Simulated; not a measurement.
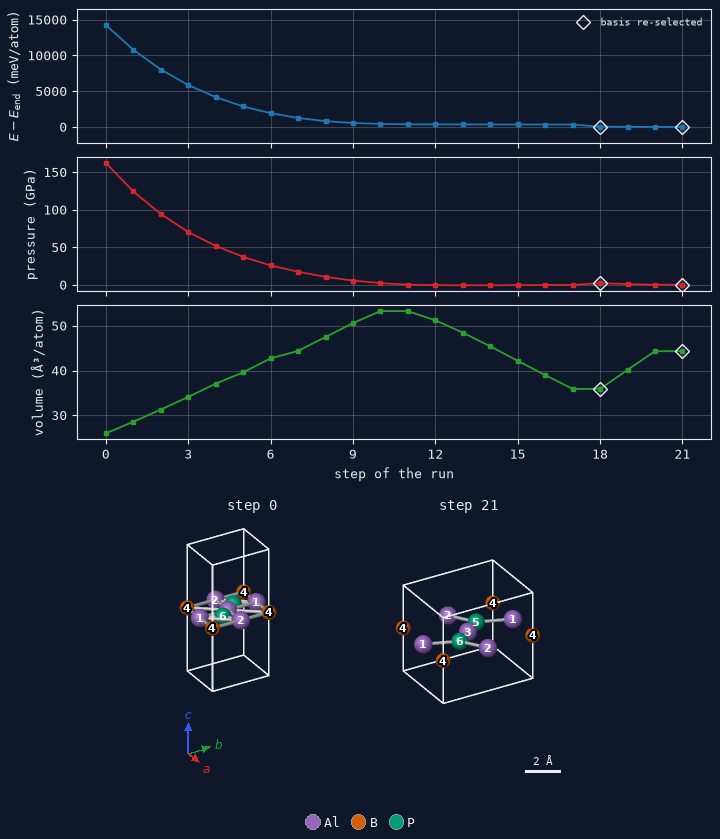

First and last geometry of a relaxation of crystalline Al$_{3}$BP$_{2}$ (a generated structure, set up in P6/mmm) (coarse preliminary run), with the history of the run. A ball-and-stick model of the cell of the calculation, seen slightly off an axis.

Theory: DFT PBE, scalar-relativistic, plane waves, PAW. Set-up: plane-wave cutoff 420 eV; k-point mesh 6 × 6 × 2; occupations gaussian; smearing width 0.1 eV; no spin polarisation; cell and atoms relaxed; force threshold 0.04 eV/Å; at most 70 steps.

> Did the run converge, and what did it change?

It converged. The energy falls by 14256 meV per atom in 19 accepted moves (21 points after the start). All forces vanish by symmetry, so only the cell relaxes. The pressure goes from 162.25 to 0.35 GPa. At 2 points the geometry stayed and the basis and grid were re-selected for the new cell (energy shift of 299 meV per atom at most each time). The atoms keep their places relative to the cell (all moves are under 0.005 Å). The volume changes by +70.7 %, with a = b 4.864 → 7.713 Å (+58.6 %), c 7.601 → 5.161 Å (−32.1 %). Near-neighbour distances that change, for instance: P5–P6 2.808 → 4.453 Å, Al1–Al2 2.432 → 3.857 Å, Al1–B4 2.432 → 3.857 Å, Al1–P5 1.404 → 2.227 Å. Near contacts open: Al1–Al2 (2.43 → 3.86 Å), Al1–Al3 (2.43 → 3.86 Å), Al1–B4 (2.43 → 3.86 Å), Al2–Al3 (2.43 → 3.86 Å). The space group stays P6/mmm (No. 191).

Limits of the set-up: the k-point mesh may be coarse for a cell with partly filled bands.

Timing: the PBE cell relaxation behind this (6 atoms in its input) needed 2.1 min of wall time on one thread of Intel Xeon at 2.7 GHz, with a peak memory of 0.48 GiB. The command was `dft run input.yaml --threads 1 --pin off --max-ram 2560MiB --backend cpu --events-out ev --progress --plain --runs-dir out`. The host was shared, and the program was a development build.
